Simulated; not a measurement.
Molecular dynamics of C₂H₈OSi₂ (part 1 of 3)

The run: molecular dynamics of C₂H₈OSi₂. Method and program: RKS PBE/def2-SVP.

It belongs to a series of runs on one base structure; here: dynamics from the highest image of the converged band. Figures and captions count atoms from 1; the log counts them from 0 in places.

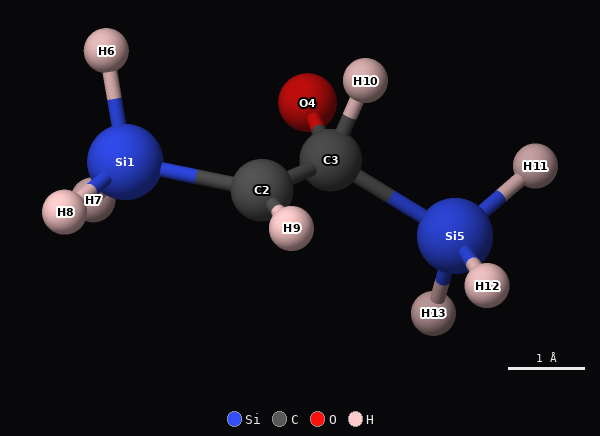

Figure 1. The starting structure (ball-and-stick view, seen at a tilt; atoms are numbered from 1 in the order of the input). Bond lengths as drawn: C–C 1.40 Å, C–H 1.10 to 1.17 Å, C–O 1.36 Å, C–Si 1.88 to 1.96 Å and H–Si 1.50 to 1.51 Å.

## Input
```yaml
crystal:
  periodic: [false, false, false]
  atoms:
    - { symbol: Si, position_ang: [-0.970341, -1.957968, 0.864869] }
    - { symbol: C, position_ang: [0.341177, -0.714542, 0.347622] }
    - { symbol: C, position_ang: [-0.059614, 0.601705, 0.067347] }
    - { symbol: O, position_ang: [-1.310764, 1.093878, 0.271519] }
    - { symbol: Si, position_ang: [0.97174, 1.66907, -1.207987] }
    - { symbol: H, position_ang: [-1.536628, -1.607447, 2.216063] }
    - { symbol: H, position_ang: [-2.094118, -1.953559, -0.13569] }
    - { symbol: H, position_ang: [-0.357162, -3.329141, 0.938701] }
    - { symbol: H, position_ang: [1.413401, -0.96124, 0.264136] }
    - { symbol: H, position_ang: [0.004545, 1.318561, 0.994419] }
    - { symbol: H, position_ang: [0.879989, 3.113992, -0.816327] }
    - { symbol: H, position_ang: [2.411187, 1.232292, -1.244109] }
    - { symbol: H, position_ang: [0.327086, 1.4595, -2.545761] }
basis:
  gaussian: { orbitals: def2-SVP }
hamiltonian:
  xc: pbe
md:
  timestep: 0.5
  n_steps: 200
  ensemble: nve
  temperature: 100.0
  initial_velocities: maxwell_boltzmann
  seed: 2944
```

Machine: 2 threads of Arm Neoverse V2, 24 GiB of memory available, shared host.

Launched with:
```bash
dft run input.yaml --threads 2 --pin off --max-ram 3072MiB --backend cpu --events-out ev --progress --plain --runs-dir out
```

## The program's output
```
Engine: dft, aarch64-unknown-linux-gnu
Functional definition: PBE
  parameter kappa = 0.804
  parameter beta = 0.06672455060314922
  exchange = pbe_x(kappa = kappa, mu = beta*pi^2/3)
  correlation = pbe_c(beta = beta)
1315 factors; their error is unknown
mean field evaluation 1: about -19974.5887 eV, gradient 5.1e1 eV
mean field evaluation 2: about -19941.5186 eV, gradient 1.2e2 eV
mean field evaluation 4: about -19980.6354 eV, gradient 1.6e1 eV
mean field evaluation 8: about -19981.3175 eV, gradient 3.4e-1 eV
mean field evaluation 16: about -19981.2207 eV, gradient 1.9e-3 eV
mean field -19981.22074472 eV, -734.2963186106 hartree, gradient 3.9e-5 eV, S^2 0.000000; 0 other end points of the search recorded, 0 dependent functions left out
the calculation of the forces begins
reference -19981.22078631 eV, -734.2963201391 hartree; 28, 28 occupied and 90, 90 virtual orbitals, 1315 factors
md step     0: t =     0.00 fs  T =   100.0 K  F+E_penalty+E_count = -19981.22074472 eV  E_kin = 0.142186 eV  conserved = -19981.07855872 eV  (30 SCF iters)
these checks for a lower state are left out or cut short: starts, cluster_reference, orbital_swaps, neighbouring_geometries, increment
1315 factors; their error is unknown
mean field -19981.21847987 eV, -734.2962353788 hartree, gradient 2.4e-5 eV, S^2 0.000000; 0 other end points of the search recorded, 0 dependent functions left out
the calculation of the forces begins
reference -19981.21852146 eV, -734.2962369074 hartree; 28, 28 occupied and 90, 90 virtual orbitals, 1315 factors
md step     1: t =     0.50 fs  T =    98.4 K  F+E_penalty+E_count = -19981.21847987 eV  E_kin = 0.139950 eV  conserved = -19981.07853017 eV  (32 SCF iters)
[... from here on the SCF iterations and repeated set-up lines of each step are left out, up to the last step ...]
md step     2: t =     1.00 fs  T =    93.8 K  F+E_penalty+E_count = -19981.21178015 eV  E_kin = 0.133346 eV  conserved = -19981.07843392 eV  (32 SCF iters)
md step     3: t =     1.50 fs  T =    87.1 K  F+E_penalty+E_count = -19981.20219319 eV  E_kin = 0.123900 eV  conserved = -19981.07829306 eV  (32 SCF iters)
md step     4: t =     2.00 fs  T =    80.0 K  F+E_penalty+E_count = -19981.19194566 eV  E_kin = 0.113798 eV  conserved = -19981.07814734 eV  (32 SCF iters)
md step     5: t =     2.50 fs  T =    74.1 K  F+E_penalty+E_count = -19981.18333074 eV  E_kin = 0.105293 eV  conserved = -19981.07803786 eV  (32 SCF iters)
md step     6: t =     3.00 fs  T =    70.4 K  F+E_penalty+E_count = -19981.17807342 eV  E_kin = 0.100082 eV  conserved = -19981.07799132 eV  (32 SCF iters)
md step     7: t =     3.50 fs  T =    69.6 K  F+E_penalty+E_count = -19981.17691675 eV  E_kin = 0.098906 eV  conserved = -19981.07801052 eV  (32 SCF iters)
md step     8: t =     4.00 fs  T =    71.4 K  F+E_penalty+E_count = -19981.17957637 eV  E_kin = 0.101501 eV  conserved = -19981.07807564 eV  (32 SCF iters)
md step     9: t =     4.50 fs  T =    75.2 K  F+E_penalty+E_count = -19981.18503887 eV  E_kin = 0.106883 eV  conserved = -19981.07815611 eV  (32 SCF iters)
md step    10: t =     5.00 fs  T =    80.0 K  F+E_penalty+E_count = -19981.19203308 eV  E_kin = 0.113809 eV  conserved = -19981.07822368 eV  (32 SCF iters)
md step    11: t =     5.50 fs  T =    85.3 K  F+E_penalty+E_count = -19981.19947570 eV  E_kin = 0.121216 eV  conserved = -19981.07825990 eV  (32 SCF iters)
md step    12: t =     6.00 fs  T =    90.4 K  F+E_penalty+E_count = -19981.20676553 eV  E_kin = 0.128507 eV  conserved = -19981.07825839 eV  (32 SCF iters)
md step    13: t =     6.50 fs  T =    95.4 K  F+E_penalty+E_count = -19981.21389493 eV  E_kin = 0.135674 eV  conserved = -19981.07822133 eV  (32 SCF iters)
md step    14: t =     7.00 fs  T =   100.8 K  F+E_penalty+E_count = -19981.22142134 eV  E_kin = 0.143266 eV  conserved = -19981.07815490 eV  (32 SCF iters)
md step    15: t =     7.50 fs  T =   107.1 K  F+E_penalty+E_count = -19981.23036580 eV  E_kin = 0.152298 eV  conserved = -19981.07806769 eV  (32 SCF iters)
md step    16: t =     8.00 fs  T =   115.4 K  F+E_penalty+E_count = -19981.24209097 eV  E_kin = 0.164125 eV  conserved = -19981.07796638 eV  (32 SCF iters)
md step    17: t =     8.50 fs  T =   126.8 K  F+E_penalty+E_count = -19981.25820690 eV  E_kin = 0.180357 eV  conserved = -19981.07784961 eV  (32 SCF iters)
md step    18: t =     9.00 fs  T =   142.7 K  F+E_penalty+E_count = -19981.28055554 eV  E_kin = 0.202841 eV  conserved = -19981.07771466 eV  (30 SCF iters)
md step    19: t =     9.50 fs  T =   164.4 K  F+E_penalty+E_count = -19981.31127698 eV  E_kin = 0.233727 eV  conserved = -19981.07755001 eV  (32 SCF iters)
md step    20: t =    10.00 fs  T =   193.9 K  F+E_penalty+E_count = -19981.35299921 eV  E_kin = 0.275661 eV  conserved = -19981.07733831 eV  (31 SCF iters)
md step    21: t =    10.50 fs  T =   233.5 K  F+E_penalty+E_count = -19981.40912553 eV  E_kin = 0.332066 eV  conserved = -19981.07705971 eV  (31 SCF iters)
md step    22: t =    11.00 fs  T =   286.6 K  F+E_penalty+E_count = -19981.48415333 eV  E_kin = 0.407447 eV  conserved = -19981.07670588 eV  (31 SCF iters)
md step    23: t =    11.50 fs  T =   357.0 K  F+E_penalty+E_count = -19981.58384033 eV  E_kin = 0.507540 eV  conserved = -19981.07629999 eV  (31 SCF iters)
md step    24: t =    12.00 fs  T =   449.4 K  F+E_penalty+E_count = -19981.71490652 eV  E_kin = 0.638971 eV  conserved = -19981.07593518 eV  (31 SCF iters)
md step    25: t =    12.50 fs  T =   568.2 K  F+E_penalty+E_count = -19981.88375687 eV  E_kin = 0.807940 eV  conserved = -19981.07581725 eV  (31 SCF iters)
md step    26: t =    13.00 fs  T =   715.5 K  F+E_penalty+E_count = -19982.09361418 eV  E_kin = 1.017320 eV  conserved = -19981.07629398 eV  (31 SCF iters)
md step    27: t =    13.50 fs  T =   887.6 K  F+E_penalty+E_count = -19982.33975871 eV  E_kin = 1.261992 eV  conserved = -19981.07776701 eV  (31 SCF iters)
md step    28: t =    14.00 fs  T =  1071.8 K  F+E_penalty+E_count = -19982.60424198 eV  E_kin = 1.523919 eV  conserved = -19981.08032319 eV  (30 SCF iters)
md step    29: t =    14.50 fs  T =  1246.5 K  F+E_penalty+E_count = -19982.85535409 eV  E_kin = 1.772339 eV  conserved = -19981.08301499 eV  (31 SCF iters)
md step    30: t =    15.00 fs  T =  1390.6 K  F+E_penalty+E_count = -19983.06097141 eV  E_kin = 1.977309 eV  conserved = -19981.08366236 eV  (31 SCF iters)
md step    31: t =    15.50 fs  T =  1501.4 K  F+E_penalty+E_count = -19983.21600156 eV  E_kin = 2.134800 eV  conserved = -19981.08120180 eV  (31 SCF iters)
md step    32: t =    16.00 fs  T =  1598.2 K  F+E_penalty+E_count = -19983.35174436 eV  E_kin = 2.272468 eV  conserved = -19981.07927661 eV  (30 SCF iters)
md step    33: t =    16.50 fs  T =  1692.5 K  F+E_penalty+E_count = -19983.48880039 eV  E_kin = 2.406494 eV  conserved = -19981.08230671 eV  (30 SCF iters)
md step    34: t =    17.00 fs  T =  1757.8 K  F+E_penalty+E_count = -19983.58682883 eV  E_kin = 2.499343 eV  conserved = -19981.08748615 eV  (31 SCF iters)
md step    35: t =    17.50 fs  T =  1751.7 K  F+E_penalty+E_count = -19983.58005056 eV  E_kin = 2.490676 eV  conserved = -19981.08937478 eV  (30 SCF iters)
md step    36: t =    18.00 fs  T =  1658.2 K  F+E_penalty+E_count = -19983.44505938 eV  E_kin = 2.357672 eV  conserved = -19981.08738757 eV  (30 SCF iters)
md step    37: t =    18.50 fs  T =  1495.8 K  F+E_penalty+E_count = -19983.21077003 eV  E_kin = 2.126829 eV  conserved = -19981.08394076 eV  (30 SCF iters)
md step    38: t =    19.00 fs  T =  1298.6 K  F+E_penalty+E_count = -19982.92724252 eV  E_kin = 1.846363 eV  conserved = -19981.08087913 eV  (29 SCF iters)
md step    39: t =    19.50 fs  T =  1097.7 K  F+E_penalty+E_count = -19982.63962620 eV  E_kin = 1.560845 eV  conserved = -19981.07878072 eV  (30 SCF iters)
md step    40: t =    20.00 fs  T =   915.4 K  F+E_penalty+E_count = -19982.37918726 eV  E_kin = 1.301635 eV  conserved = -19981.07755271 eV  (31 SCF iters)
md step    41: t =    20.50 fs  T =   764.8 K  F+E_penalty+E_count = -19982.16434058 eV  E_kin = 1.087434 eV  conserved = -19981.07690651 eV  (30 SCF iters)
md step    42: t =    21.00 fs  T =   652.8 K  F+E_penalty+E_count = -19982.00480201 eV  E_kin = 0.928233 eV  conserved = -19981.07656919 eV  (32 SCF iters)
md step    43: t =    21.50 fs  T =   583.2 K  F+E_penalty+E_count = -19981.90562197 eV  E_kin = 0.829270 eV  conserved = -19981.07635216 eV  (30 SCF iters)
md step    44: t =    22.00 fs  T =   558.3 K  F+E_penalty+E_count = -19981.86996615 eV  E_kin = 0.793785 eV  conserved = -19981.07618067 eV  (31 SCF iters)
md step    45: t =    22.50 fs  T =   579.5 K  F+E_penalty+E_count = -19981.90016656 eV  E_kin = 0.824036 eV  conserved = -19981.07613095 eV  (31 SCF iters)
md step    46: t =    23.00 fs  T =   647.0 K  F+E_penalty+E_count = -19981.99648459 eV  E_kin = 0.919987 eV  conserved = -19981.07649754 eV  (31 SCF iters)
md step    47: t =    23.50 fs  T =   755.9 K  F+E_penalty+E_count = -19982.15268697 eV  E_kin = 1.074823 eV  conserved = -19981.07786409 eV  (30 SCF iters)
md step    48: t =    24.00 fs  T =   890.7 K  F+E_penalty+E_count = -19982.34754080 eV  E_kin = 1.266437 eV  conserved = -19981.08110370 eV  (31 SCF iters)
md step    49: t =    24.50 fs  T =  1017.0 K  F+E_penalty+E_count = -19982.53293093 eV  E_kin = 1.445991 eV  conserved = -19981.08694007 eV  (31 SCF iters)
md step    50: t =    25.00 fs  T =  1078.0 K  F+E_penalty+E_count = -19982.62684372 eV  E_kin = 1.532786 eV  conserved = -19981.09405821 eV  (31 SCF iters)
md step    51: t =    25.50 fs  T =  1016.5 K  F+E_penalty+E_count = -19982.54060043 eV  E_kin = 1.445281 eV  conserved = -19981.09531926 eV  (31 SCF iters)
md step    52: t =    26.00 fs  T =   848.1 K  F+E_penalty+E_count = -19982.28628881 eV  E_kin = 1.205945 eV  conserved = -19981.08034395 eV  (30 SCF iters)
md step    53: t =    26.50 fs  T =   728.3 K  F+E_penalty+E_count = -19982.09603438 eV  E_kin = 1.035553 eV  conserved = -19981.06048126 eV  (31 SCF iters)
md step    54: t =    27.00 fs  T =   821.5 K  F+E_penalty+E_count = -19982.23565613 eV  E_kin = 1.168023 eV  conserved = -19981.06763335 eV  (30 SCF iters)
md step    55: t =    27.50 fs  T =  1070.8 K  F+E_penalty+E_count = -19982.61223091 eV  E_kin = 1.522494 eV  conserved = -19981.08973677 eV  (31 SCF iters)
md step    56: t =    28.00 fs  T =  1280.1 K  F+E_penalty+E_count = -19982.91750278 eV  E_kin = 1.820177 eV  conserved = -19981.09732567 eV  (31 SCF iters)
md step    57: t =    28.50 fs  T =  1351.7 K  F+E_penalty+E_count = -19983.01420685 eV  E_kin = 1.921895 eV  conserved = -19981.09231153 eV  (30 SCF iters)
md step    58: t =    29.00 fs  T =  1311.3 K  F+E_penalty+E_count = -19982.94996282 eV  E_kin = 1.864528 eV  conserved = -19981.08543456 eV  (31 SCF iters)
md step    59: t =    29.50 fs  T =  1219.7 K  F+E_penalty+E_count = -19982.81512921 eV  E_kin = 1.734215 eV  conserved = -19981.08091382 eV  (31 SCF iters)
md step    60: t =    30.00 fs  T =  1121.7 K  F+E_penalty+E_count = -19982.67360726 eV  E_kin = 1.594844 eV  conserved = -19981.07876294 eV  (31 SCF iters)
md step    61: t =    30.50 fs  T =  1040.0 K  F+E_penalty+E_count = -19982.55672008 eV  E_kin = 1.478670 eV  conserved = -19981.07805006 eV  (30 SCF iters)
md step    62: t =    31.00 fs  T =   982.4 K  F+E_penalty+E_count = -19982.47484056 eV  E_kin = 1.396824 eV  conserved = -19981.07801646 eV  (31 SCF iters)
md step    63: t =    31.50 fs  T =   949.4 K  F+E_penalty+E_count = -19982.42815964 eV  E_kin = 1.349937 eV  conserved = -19981.07822275 eV  (31 SCF iters)
md step    64: t =    32.00 fs  T =   938.8 K  F+E_penalty+E_count = -19982.41323802 eV  E_kin = 1.334779 eV  conserved = -19981.07845858 eV  (31 SCF iters)
md step    65: t =    32.50 fs  T =   947.8 K  F+E_penalty+E_count = -19982.42626333 eV  E_kin = 1.347618 eV  conserved = -19981.07864569 eV  (31 SCF iters)
md step    66: t =    33.00 fs  T =   974.5 K  F+E_penalty+E_count = -19982.46432937 eV  E_kin = 1.385548 eV  conserved = -19981.07878103 eV  (31 SCF iters)
md step    67: t =    33.50 fs  T =  1017.4 K  F+E_penalty+E_count = -19982.52553943 eV  E_kin = 1.446625 eV  conserved = -19981.07891418 eV  (31 SCF iters)
md step    68: t =    34.00 fs  T =  1075.5 K  F+E_penalty+E_count = -19982.60828322 eV  E_kin = 1.529143 eV  conserved = -19981.07913996 eV  (31 SCF iters)
md step    69: t =    34.50 fs  T =  1146.5 K  F+E_penalty+E_count = -19982.70980127 eV  E_kin = 1.630197 eV  conserved = -19981.07960438 eV  (31 SCF iters)
md step    70: t =    35.00 fs  T =  1226.2 K  F+E_penalty+E_count = -19982.82402144 eV  E_kin = 1.743522 eV  conserved = -19981.08049930 eV  (31 SCF iters)
md step    71: t =    35.50 fs  T =  1305.8 K  F+E_penalty+E_count = -19982.93870689 eV  E_kin = 1.856650 eV  conserved = -19981.08205702 eV  (31 SCF iters)
md step    72: t =    36.00 fs  T =  1369.8 K  F+E_penalty+E_count = -19983.03214794 eV  E_kin = 1.947687 eV  conserved = -19981.08446120 eV  (31 SCF iters)
md step    73: t =    36.50 fs  T =  1394.9 K  F+E_penalty+E_count = -19983.07089904 eV  E_kin = 1.983367 eV  conserved = -19981.08753242 eV  (31 SCF iters)
md step    74: t =    37.00 fs  T =  1352.6 K  F+E_penalty+E_count = -19983.01330745 eV  E_kin = 1.923196 eV  conserved = -19981.09011134 eV  (31 SCF iters)
md step    75: t =    37.50 fs  T =  1222.3 K  F+E_penalty+E_count = -19982.82752423 eV  E_kin = 1.737898 eV  conserved = -19981.08962580 eV  (31 SCF iters)
md step    76: t =    38.00 fs  T =  1015.9 K  F+E_penalty+E_count = -19982.52815756 eV  E_kin = 1.444427 eV  conserved = -19981.08373059 eV  (31 SCF iters)
md step    77: t =    38.50 fs  T =   795.0 K  F+E_penalty+E_count = -19982.20531877 eV  E_kin = 1.130390 eV  conserved = -19981.07492907 eV  (29 SCF iters)
md step    78: t =    39.00 fs  T =   643.3 K  F+E_penalty+E_count = -19981.98553421 eV  E_kin = 0.914685 eV  conserved = -19981.07084957 eV  (31 SCF iters)
md step    79: t =    39.50 fs  T =   600.9 K  F+E_penalty+E_count = -19981.92872935 eV  E_kin = 0.854455 eV  conserved = -19981.07427403 eV  (31 SCF iters)
md step    80: t =    40.00 fs  T =   639.0 K  F+E_penalty+E_count = -19981.98826942 eV  E_kin = 0.908501 eV  conserved = -19981.07976838 eV  (31 SCF iters)
md step    81: t =    40.50 fs  T =   701.5 K  F+E_penalty+E_count = -19982.08018288 eV  E_kin = 0.997476 eV  conserved = -19981.08270678 eV  (31 SCF iters)
md step    82: t =    41.00 fs  T =   751.7 K  F+E_penalty+E_count = -19982.15178592 eV  E_kin = 1.068840 eV  conserved = -19981.08294635 eV  (31 SCF iters)
md step    83: t =    41.50 fs  T =   779.9 K  F+E_penalty+E_count = -19982.19088069 eV  E_kin = 1.108970 eV  conserved = -19981.08191093 eV  (31 SCF iters)
md step    84: t =    42.00 fs  T =   792.5 K  F+E_penalty+E_count = -19982.20749734 eV  E_kin = 1.126883 eV  conserved = -19981.08061427 eV  (31 SCF iters)
md step    85: t =    42.50 fs  T =   800.9 K  F+E_penalty+E_count = -19982.21828200 eV  E_kin = 1.138793 eV  conserved = -19981.07948872 eV  (31 SCF iters)
md step    86: t =    43.00 fs  T =   816.1 K  F+E_penalty+E_count = -19982.23897399 eV  E_kin = 1.160324 eV  conserved = -19981.07864998 eV  (31 SCF iters)
md step    87: t =    43.50 fs  T =   846.7 K  F+E_penalty+E_count = -19982.28191735 eV  E_kin = 1.203822 eV  conserved = -19981.07809549 eV  (31 SCF iters)
md step    88: t =    44.00 fs  T =   898.7 K  F+E_penalty+E_count = -19982.35563041 eV  E_kin = 1.277817 eV  conserved = -19981.07781357 eV  (31 SCF iters)
```

The PBE/def2-SVP dynamics run behind this (13 atoms in its input) took 6.7 min on 2 threads of Arm Neoverse V2. The machine was shared with other jobs. The program was a development build.
